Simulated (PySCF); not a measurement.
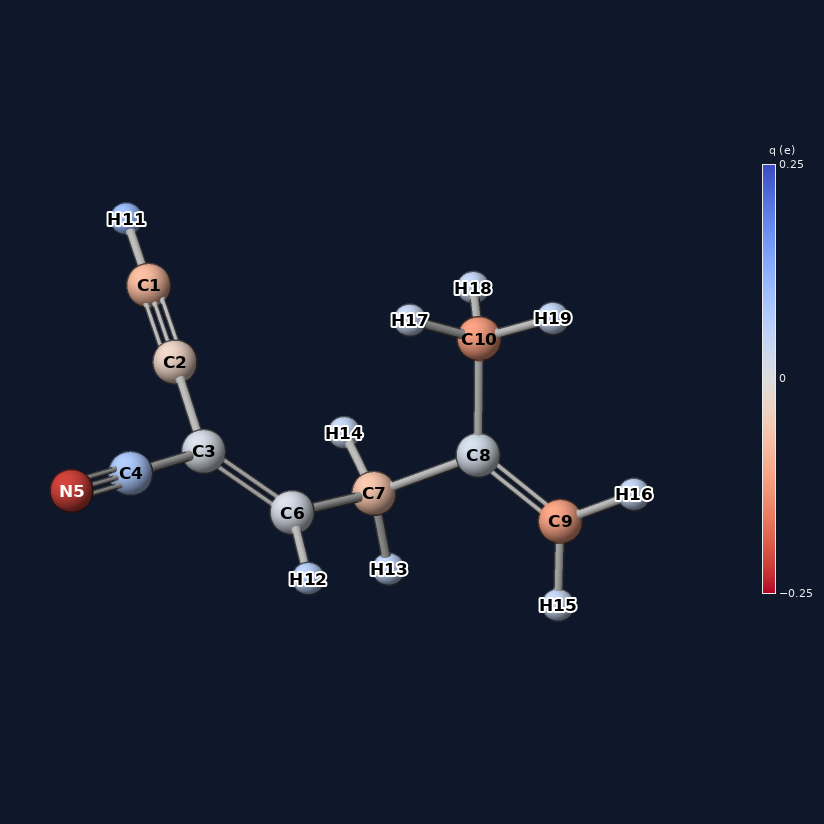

Atoms are coloured by their Hirshfeld charges. The geometry was computed by an optimisation with GFN2-xTB. No frequency run is at hand to confirm it as a minimum. Method: PBE0/pcSseg-1, gas phase (PySCF 2.14.0).

Give the Hirshfeld charges atom by atom.

| atom | value (e) |
| --- | --- |
| C1 | −0.08 |
| C2 | −0.03 |
| C3 | 0.01 |
| C4 | 0.08 |
| N5 | −0.21 |
| C6 | 0.02 |
| C7 | −0.06 |
| C8 | 0.02 |
| C9 | −0.11 |
| C10 | −0.12 |
| H11 | 0.10 |
| H12 | 0.06 |
| H13 | 0.06 |
| H14 | 0.04 |
| H15 | 0.04 |
| H16 | 0.05 |
| H17 | 0.04 |
| H18 | 0.05 |
| H19 | 0.05 |

Cost: the PBE0/pcSseg-1 NMR shielding run behind this (19 atoms in its input) took 36 s of wall time on one thread (processor not recorded).
